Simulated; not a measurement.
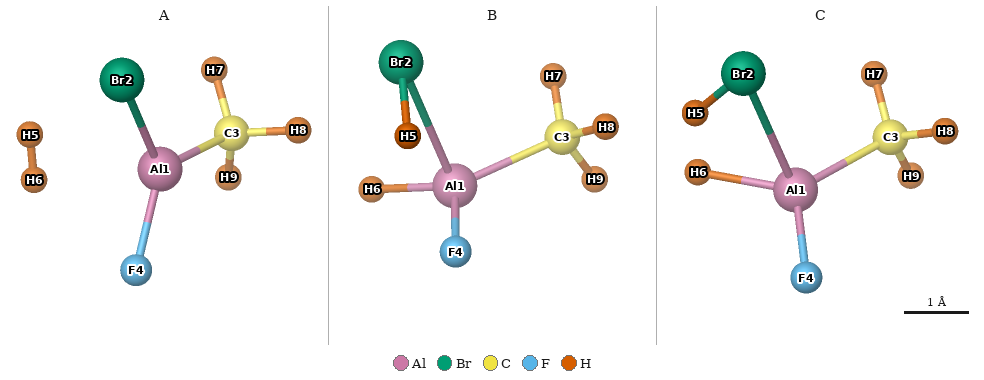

Three geometries of CH₅AlBrF: a saddle point and the two minima that it joins, in shuffled order. A ball-and-stick model, seen at a tilt. Sticks join atoms that are closer than about 1.2 times the sum of their covalent radii (a little more with hydrogen).

Stationary points at PBE0-D4/def2-TZVP, single-point energies with CAM-B3LYP-D4, PBE-D4, r2SCAN-D4 (def2-TZVPP where no basis is named). The energies are electronic, without zero-point or thermal terms, and both ends are the minima reached downhill from the saddle, with any fragments still in contact.

Identify the saddle point and describe the reaction.

Frame C is the saddle point. Counted by bonded pieces, A holds CH₃AlBrF + H₂ and B holds CH₄AlF + HBr. From A over the saddle to B, bonds form: Al1–H6 (2.35 → 1.63 → 1.58 Å), Br2–H5 (3.16 → 1.50 → 1.43 Å). Bonds break: Al1–Br2 (2.26 → 2.75 → 2.83 Å), H5–H6 (0.75 → 1.51 → 3.73 Å). The saddle has one imaginary mode, 283i cm⁻¹. With CAM-B3LYP-D4 the barrier is 34.7 kcal/mol from A and 5.4 kcal/mol from B, and B lies 29.3 kcal/mol above A. By Pauling bond orders of the changing bonds the saddle lies closer to B, the higher end, as Hammond's postulate suggests.

```csv
level,barrier from A (kcal/mol),barrier from B (kcal/mol),B less A (kcal/mol)
CAM-B3LYP-D4,34.7,5.4,29.3
PBE-D4,30.7,1.3,29.5
r2SCAN-D4,33.6,2.2,31.5
```

Limits of the set-up: the start holds two separate molecules, 2.3 Å apart at their closest, whose relative position is a soft coordinate.

Wall time of the runs with 9 atoms in the input: PBE-D4/def2-TZVPP (3 runs), 0.75 to 0.85 s each; CAM-B3LYP-D4/def2-TZVPP (3 runs), 1.3 to 1.4 s each; r2SCAN-D4/def2-TZVPP (3 runs), 1.4 s each; PBE0-D4/def2-TZVP vibrational analysis (3 runs), 51 to 54 s each. They ran on 4 threads of AMD EPYC 9R45. The times give a sense of scale, and aren't a controlled comparison. The hosts were shared with other jobs. The program was a development build.
